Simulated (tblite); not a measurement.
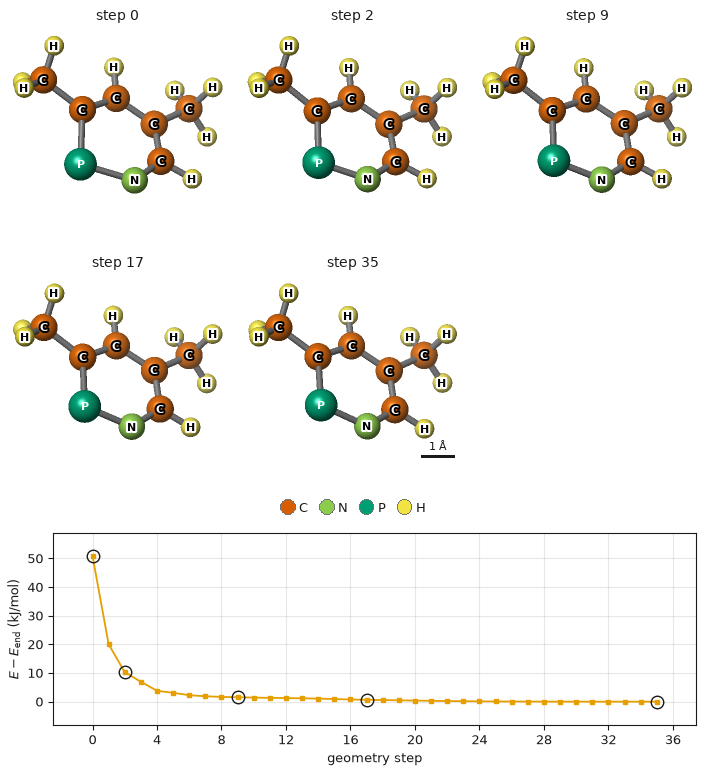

Frames of a relaxation of C6H8NP, marked on the history of the run. A ball-and-stick model, seen at a tilt.

Method: GFN2-xTB geometry optimisation, gas phase in tblite. 

> Describe the path.

After 35 geometry steps the energy has fallen by 50.8 kJ/mol. The P atom moves most after the best rigid fit: 0.31 Å. By element the largest moves are P 0.31 Å, H 0.16 Å, N 0.12 Å, C 0.07 Å. Near-neighbour distances that change, for instance: N–P 1.731 → 1.611 Å, C–P 1.852 → 1.761 Å, C–N 1.350 → 1.313 Å, C–C 1.414 → 1.394 Å. Among the angles between lasting bonds that change: C–N–P 120.6° → 125.9°, C–C–N 130.6° → 126.1°, N–C–H 111.6° → 114.9°. Among other motions, torsion angles change about N–P by about 20°. The run took 0.18 s on 1 thread of Arm Neoverse V2, with other jobs on the host. From step 0 to 2: the P atom moves most (0.11 Å), energy −40.5 kJ/mol. From step 2 to 9: the P atom moves most (0.09 Å), energy −8.75 kJ/mol. From step 9 to 17: an H atom moves most (0.09 Å), energy −0.90 kJ/mol. From step 17 to 35: the P atom moves most (0.09 Å), energy −0.64 kJ/mol.

```
step  E − E(0), kJ/mol
   0              0.00
   1            -30.80
   2            -40.54
   3            -43.89
   4            -47.03
   5            -47.75
   6            -48.57
   7            -48.94
   8            -49.17
   9            -49.29
  10            -49.40
  11            -49.50
  13            -49.65
  14            -49.76
  15            -49.92
  17            -50.19
  18            -50.27
  19            -50.35
  21            -50.54
  22            -50.61
  23            -50.67
  24            -50.72
  26            -50.78
  27            -50.79
  28            -50.80
  30            -50.82
  31            -50.82
  32            -50.82
  34            -50.83
  35            -50.83
```
